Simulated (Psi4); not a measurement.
Geometry relaxation, with input and output: NiF2

NiF2, multiplicity 3, computed with HF/6-31G**, UHF (Psi4 1.11).

The geometry comes from this level: GFN2-xTB.

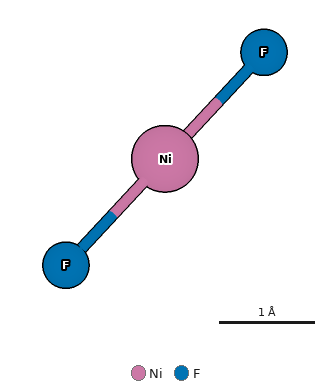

*The input geometry (ball-and-stick view, seen at an oblique angle). Sticks mark near contacts.*

Input file (run_ase.py)
```python
import numpy as np
from ase.calculators.psi4 import Psi4
from ase.io import read
from ase.optimize import BFGSLineSearch

atoms = read('f2ni.xyz')
calc = Psi4(atoms=atoms, method='hf', basis='6-31G**', memory='1600MB', num_threads=1, charge=0, multiplicity=3, label='f2ni', reference='uhf')
atoms.calc = calc

opt = BFGSLineSearch(atoms)
done = opt.run(fmax=0.02, steps=60)
print('converged:', done)
for s, p in zip(atoms.symbols, atoms.positions):
    print(f'{s:2s} {p[0]:12.6f} {p[1]:12.6f} {p[2]:12.6f}')
```

File f2ni.xyz
```
3
F2Ni
Ni    -0.000240    -0.000140    -0.000300
F     -0.016850    -0.020920     1.676500
F      0.017090     0.021060    -1.676210
```

Launch command:
```bash
python run_ase.py
```

Log
```
gradient() will perform analytic gradient computation.

   => Loading Basis Set <=

    Name: 6-31G**
    Role: ORBITAL
    Keyword: BASIS

         ---------------------------------------------------------
                                   SCF
                              UHF Reference
                        1 Threads,   1525 MiB Core
         ---------------------------------------------------------

  ==> Geometry <==

    Molecular point group: c1
    Full point group: C1

    Geometry (in Angstrom), charge = 0, multiplicity = 3:

       Center              X                  Y                   Z               Mass
    ------------   -----------------  -----------------  -----------------  -----------------
         NI          -0.000126845072    -0.000074989318    -0.000004316267    57.935342410000
         F           -0.017322735823    -0.021551157527     1.730310261751    18.998403162730
         F            0.017709547948     0.021779836316    -1.730297099361    18.998403162730

  Running in c1 symmetry.

  Rotational constants: A = 5304319.60836  B =      0.14815  C =      0.14815 [cm^-1]
  Rotational constants: A = 159019501340.81531  B =   4441.32813  C =   4441.32801 [MHz]
  Nuclear repulsion =  166.502357058285526

  Charge       = 0
  Multiplicity = 3
  Electrons    = 46
  Nalpha       = 24
  Nbeta        = 22

  ==> Algorithm <==

  SCF Algorithm Type is DF.
  DIIS enabled.
  MOM disabled.
  Fractional occupation disabled.
  Guess Type is SAD.
  Energy threshold   = 1.00e-08
  Density threshold  = 1.00e-08
  Integral threshold = 1.00e-12

  ==> Primary Basis <==

  Basis Set: 6-31G**
    Blend: 6-31G**
    Number of shells: 24
    Number of basis functions: 69
    Number of Cartesian functions: 69
    Spherical Harmonics?: false
    Max angular momentum: 3

   => Loading Basis Set <=

    Name: (6-31G** AUX)
    Role: JKFIT
    Keyword: DF_BASIS_SCF

  ==> Integral Setup <==

  DFHelper Memory: AOs need 0.024 GiB; user supplied 1.118 GiB.
  SCF_SUBTYPE=INCORE selected. In-core MEM_DF algorithm will be used.
  Using in-core AOs.

  ==> MemDFJK: Density-Fitted J/K Matrices <==

    J tasked:                   Yes
    K tasked:                   Yes
    wK tasked:                   No
    Memory [MiB]:              1144
    Algorithm:                 Core
    Schwarz Cutoff:           1E-12
    Mask sparsity (%):       1.5543
    Fitting Condition:        1E-10

   => Auxiliary Basis Set <=

  Basis Set: (6-31G** AUX)
    Blend: CC-PVDZ-JKFIT + DEF2-UNIVERSAL-JKFIT
    Number of shells: 106
    Number of basis functions: 539
    Number of Cartesian functions: 539
    Spherical Harmonics?: false
    Max angular momentum: 6

  Minimum eigenvalue in the overlap matrix is 1.3187846595E-03.
  Reciprocal condition number of the overlap matrix is 2.8967969506E-04.
    Using symmetric orthogonalization.

  ==> Pre-Iterations <==

  SCF Guess: Superposition of Atomic Densities via on-the-fly atomic UHF (no occupation information).

   -------------------------
    Irrep   Nso     Nmo
   -------------------------
     A         69      69
   -------------------------
    Total      69      69
   -------------------------

  ==> Iterations <==

                           Total Energy        Delta E     RMS |[F,P]|

   @DF-UHF iter SAD: -1702.13568580525634   -1.70214e+03   0.00000e+00
   @DF-UHF iter   1: -1701.63381038165085    5.01875e-01   5.39372e-02 ADIIS/DIIS
   @DF-UHF iter   2: -1677.27341822980043    2.43604e+01   9.75981e-02 ADIIS/DIIS
   @DF-UHF iter   3: -1704.71737305294505   -2.74440e+01   2.90819e-02 ADIIS/DIIS
   @DF-UHF iter   4: -1705.51175706520439   -7.94384e-01   4.20911e-03 ADIIS/DIIS
   @DF-UHF iter   5: -1705.55597029813225   -4.42132e-02   1.51834e-03 ADIIS/DIIS
   @DF-UHF iter   6: -1705.56457479771348   -8.60450e-03   7.89329e-04 ADIIS/DIIS
   @DF-UHF iter   7: -1705.56770667370120   -3.13188e-03   2.54088e-04 ADIIS/DIIS
   @DF-UHF iter   8: -1705.56810761458246   -4.00941e-04   1.15803e-04 ADIIS/DIIS
   @DF-UHF iter   9: -1705.56815117861743   -4.35640e-05   2.64668e-05 DIIS
   @DF-UHF iter  10: -1705.56815509067246   -3.91206e-06   8.88581e-06 DIIS
   @DF-UHF iter  11: -1705.56815560900441   -5.18332e-07   3.09669e-06 DIIS
   @DF-UHF iter  12: -1705.56815568021420   -7.12098e-08   1.09610e-06 DIIS
   @DF-UHF iter  13: -1705.56815569114360   -1.09294e-08   4.39421e-07 DIIS
   @DF-UHF iter  14: -1705.56815569282344   -1.67984e-09   1.51415e-07 DIIS
   @DF-UHF iter  15: -1705.56815569293781   -1.14369e-10   5.22548e-08 DIIS
   @DF-UHF iter  16: -1705.56815569294918   -1.13687e-11   1.92084e-08 DIIS
   @DF-UHF iter  17: -1705.56815569295077   -1.59162e-12   3.66235e-09 DIIS
  Energy and wave function converged.

  ==> Post-Iterations <==

   @Spin Contamination Metric:   5.087917547E-03
   @S^2 Expected:                2.000000000E+00
   @S^2 Observed:                2.005087918E+00
   @S   Expected:                1.000000000E+00
   @S   Observed:                1.000000000E+00

    Orbital Energies [Eh]
    ---------------------

    Alpha Occupied:

       1A   -305.642083     2A    -37.999583     3A    -33.049775
       4A    -33.014090     5A    -33.014090     6A    -26.221503
       7A    -26.221498     8A     -5.021030     9A     -3.491072
      10A     -3.408300    11A     -3.408300    12A     -1.498028
      13A     -1.486229    14A     -0.820550    15A     -0.820550
      16A     -0.786463    17A     -0.728014    18A     -0.728014
      19A     -0.589136    20A     -0.586209    21A     -0.586209
      22A     -0.558429    23A     -0.558429    24A     -0.555948

    Alpha Virtual:

      25A      0.054981    26A      0.078500    27A      0.078500
      28A      0.151360    29A      0.292434    30A      0.292434
      31A      0.298664    32A      0.521731    33A      1.201352
      34A      1.375020    35A      1.401797    36A      1.476426
      37A      1.476426    38A      1.544456    39A      1.544456
      40A      1.563728    41A      1.626209    42A      1.626209
      43A      1.806033    44A      1.857254    45A      1.857254
      46A      2.002890    47A      2.002890    48A      2.014624
      49A      2.014624    50A      2.124744    51A      2.124744
      52A      2.155211    53A      2.171833    54A      2.229541
      55A      2.229541    56A      2.532059    57A      2.532059
      58A      2.583175    59A      2.583997    60A      2.583997
      61A      2.669074    62A      2.669075    63A      3.101753
      64A      3.101753    65A      3.780128    66A      3.867217
      67A      4.103494    68A      4.715035    69A     33.361352

    Beta Occupied:

       1A   -305.640601     2A    -37.922384     3A    -32.952980
       4A    -32.952980     5A    -32.946564     6A    -26.218936
       7A    -26.218931     8A     -4.821209     9A     -3.214290
      10A     -3.214290    11A     -3.157521    12A     -1.491059
      13A     -1.478766    14A     -0.734057    15A     -0.636821
      16A     -0.636821    17A     -0.586546    18A     -0.573755
      19A     -0.573755    20A     -0.572082    21A     -0.572082
      22A     -0.529781

    Beta Virtual:

      23A      0.060239    24A      0.079169    25A      0.079169
      26A      0.151492    27A      0.258834    28A      0.258834
      29A      0.297473    30A      0.297473    31A      0.309813
      32A      0.529477    33A      1.230102    34A      1.376867
      35A      1.442614    36A      1.523503    37A      1.523503
      38A      1.565144    39A      1.574435    40A      1.574435
      41A      1.634298    42A      1.634298    43A      1.806752
      44A      1.951938    45A      1.951938    46A      2.015178
      47A      2.015178    48A      2.044640    49A      2.044640
      50A      2.134470    51A      2.134470    52A      2.171239
      53A      2.171595    54A      2.240399    55A      2.240400
      56A      2.540115    57A      2.540115    58A      2.620945
      59A      2.652824    60A      2.652824    61A      2.769982
      62A      2.769982    63A      3.146673    64A      3.146673
      65A      3.802457    66A      3.892408    67A      4.105786
      68A      4.716821    69A     33.398021

    Final Occupation by Irrep:
              A
    DOCC [    22 ]
    SOCC [     2 ]
    NA   [    24 ]
    NB   [    22 ]

  @DF-UHF Final Energy: -1705.56815569295077

   => Energetics <=

    Nuclear Repulsion Energy =            166.5023570582855257
    One-Electron Energy =               -2705.7012813550809369
    Two-Electron Energy =                 833.6307686038443308
    Total Energy =                      -1705.5681556929507678

  UHF NO Occupations:
  HONO-2 :   22  A 1.9986597
  HONO-1 :   23  A 1.0000000
  HONO-0 :   24  A 1.0000000
  LUNO+0 :   25  A 0.0013403
  LUNO+1 :   26  A 0.0001754
  LUNO+2 :   27  A 0.0001754
  LUNO+3 :   28  A 0.0001404

Computation Completed

Properties will be evaluated at   0.000000,   0.000000,   0.000000 [a0]

Properties computed using the SCF density matrix

 Multipole Moments:

 ------------------------------------------------------------------------------------
     Multipole            Electronic (a.u.)      Nuclear  (a.u.)        Total (a.u.)
 ------------------------------------------------------------------------------------

 L = 1.  Multiply by 2.5417464519 to convert [e a0] to [Debye]
 Dipole X            :         -0.0006229           -0.0001329           -0.0007559
 Dipole Y            :         -0.0003682           -0.0000786           -0.0004468
 Dipole Z            :         -0.0000276           -0.0000045           -0.0000321
 Magnitude           :                                                    0.0008787

 ------------------------------------------------------------------------------------

	total time  =          0 seconds =       0.00 minutes

         ------------------------------------------------------------
                                   SCF GRAD
         ------------------------------------------------------------

  ==> Geometry <==

    Molecular point group: c1
    Full point group: C1

    Geometry (in Angstrom), charge = 0, multiplicity = 3:

       Center              X                  Y                   Z               Mass
    ------------   -----------------  -----------------  -----------------  -----------------
         NI          -0.000126845072    -0.000074989318    -0.000004316267    57.935342410000
         F           -0.017322735823    -0.021551157527     1.730310261751    18.998403162730
         F            0.017709547948     0.021779836316    -1.730297099361    18.998403162730

  Nuclear repulsion =  166.502357058285526

  ==> Basis Set <==

  Basis Set: 6-31G**
    Blend: 6-31G**
    Number of shells: 24
    Number of basis functions: 69
    Number of Cartesian functions: 69
    Spherical Harmonics?: false
    Max angular momentum: 3

  ==> DFJKGrad: Density-Fitted SCF Gradients <==

    Gradient:                    1
    J tasked:                  Yes
    K tasked:                  Yes
    wK tasked:                  No
    Integrals threads:           1
    Memory [MiB]:             1144
    Schwarz Cutoff:          1E-12
    Fitting Condition:       1E-10

   => Auxiliary Basis Set <=

  Basis Set: (6-31G** AUX)
    Blend: CC-PVDZ-JKFIT + DEF2-UNIVERSAL-JKFIT
    Number of shells: 106
    Number of basis functions: 539
    Number of Cartesian functions: 539
    Spherical Harmonics?: false
    Max angular momentum: 6

  -Total Gradient:
     Atom            X                  Y                   Z
    ------   -----------------  -----------------  -----------------
       1       -0.000005714971    -0.000003339382    -0.000006200035
       2        0.000002449407     0.000001164585     0.000043177076
       3        0.000003265564     0.000002174797    -0.000036977041

	total time  =          0 seconds =       0.00 minutes
```

Standard output
```
Step[ FC]     Time          Energy          fmax
BFGSLineSearch:    0[  0] 18:05:43   -46410.781269       1.8129
BFGSLineSearch:    1[  2] 18:05:46   -46410.873417       0.0679
BFGSLineSearch:    2[  4] 18:05:49   -46410.873459       0.0229
BFGSLineSearch:    3[  5] 18:05:50   -46410.873475       0.0022
converged: True
Ni    -0.000214    -0.000126    -0.000011
F     -0.017409    -0.021602     1.730304
F      0.017623     0.021729    -1.730303
```

Trajectory as extended XYZ (Å, eV, eV/Å), 6 frames, from step=0 to step=5
```
3
Properties=species:S:1:pos:R:3:forces:R:3 step=0 energy=-46410.78165
Ni   -0.0002   -0.0001   -0.0003   -0.0007  -0.0006   0.0347
F    -0.0169   -0.0209    1.6765   -0.0178  -0.0222   1.7779
F     0.0171    0.0211   -1.6762    0.0185   0.0228  -1.8127
3
Properties=species:S:1:pos:R:3:forces:R:3 step=1 energy=-46410.50690
Ni   -0.0003   -0.0002    0.0018    0.0029   0.0026  -0.1369
F    -0.0186   -0.0231    1.8529    0.0250   0.0314  -2.5435
F     0.0190    0.0234   -1.8589   -0.0279  -0.0340   2.6804
3
Properties=species:S:1:pos:R:3:forces:R:3 step=2 energy=-46410.87379
Ni   -0.0003   -0.0002    0.0003    0.0010   0.0011  -0.0679
F    -0.0174   -0.0216    1.7302   -0.0003  -0.0002   0.0106
F     0.0177    0.0218   -1.7319   -0.0008  -0.0008   0.0573
3
Properties=species:S:1:pos:R:3:forces:R:3 step=3 energy=-46410.87153
Ni   -0.0002   -0.0001   -0.0036   -0.0050  -0.0064   0.5244
F    -0.0175   -0.0217    1.7358    0.0025   0.0032  -0.2664
F     0.0176    0.0217   -1.7254    0.0025   0.0032  -0.2580
3
Properties=species:S:1:pos:R:3:forces:R:3 step=4 energy=-46410.87384
Ni   -0.0002   -0.0001   -0.0001    0.0003   0.0002   0.0019
F    -0.0174   -0.0216    1.7309    0.0001   0.0002  -0.0229
F     0.0177    0.0218   -1.7311   -0.0004  -0.0004   0.0210
3
Properties=species:S:1:pos:R:3:forces:R:3 step=5 energy=-46410.87385
Ni   -0.0002   -0.0001   -0.0001    0.0003   0.0002   0.0003
F    -0.0174   -0.0216    1.7302   -0.0001  -0.0001  -0.0022
F     0.0176    0.0217   -1.7304   -0.0002  -0.0001   0.0019
```

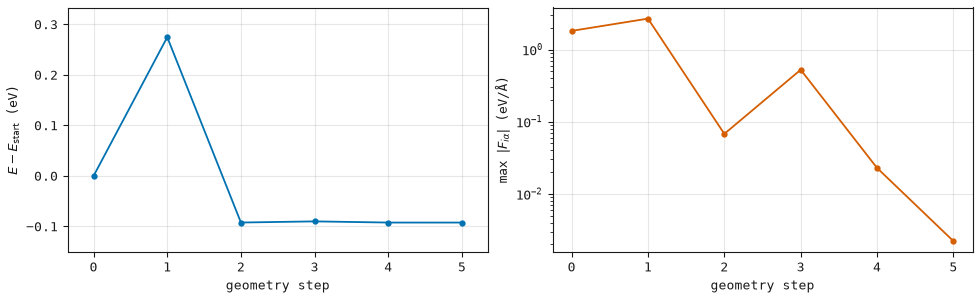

*Progress of the relaxation, step by step (steps are counted from 0).*

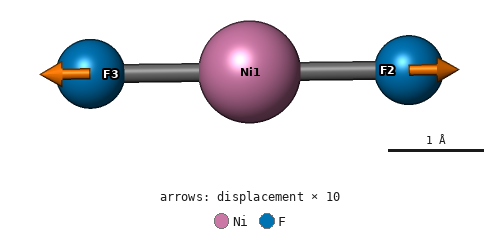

*The starting structure with the displacements as orange arrows, magnified 10 times (ball-and-stick view, seen at a tilt). The two geometries are laid on each other by the best rigid fit.*

After 5 geometry steps the energy has fallen by 0.092 eV. Largest force component: 1.8 eV/Å at the start, 0.0022 eV/Å at the end. The largest moves after the best rigid fit, 0.054 Å, are those of F2 and F3. Ni stays in place. Among the contacts that change: Ni1–F2 1.677 → 1.731 Å. (Atoms are counted from 1 in the order of the input.)

Results in brief

```tsv
quantity	value
outcome	converged
total energy	−1705.568156 hartree
basis functions	69
⟨S²⟩	2.005
dipole moment	0.00 D
hardware	1 thread of Intel Xeon (Granite Rapids), 64 GiB of memory available, shared host
wall time	9.3 s
peak memory	0.31 GiB
```
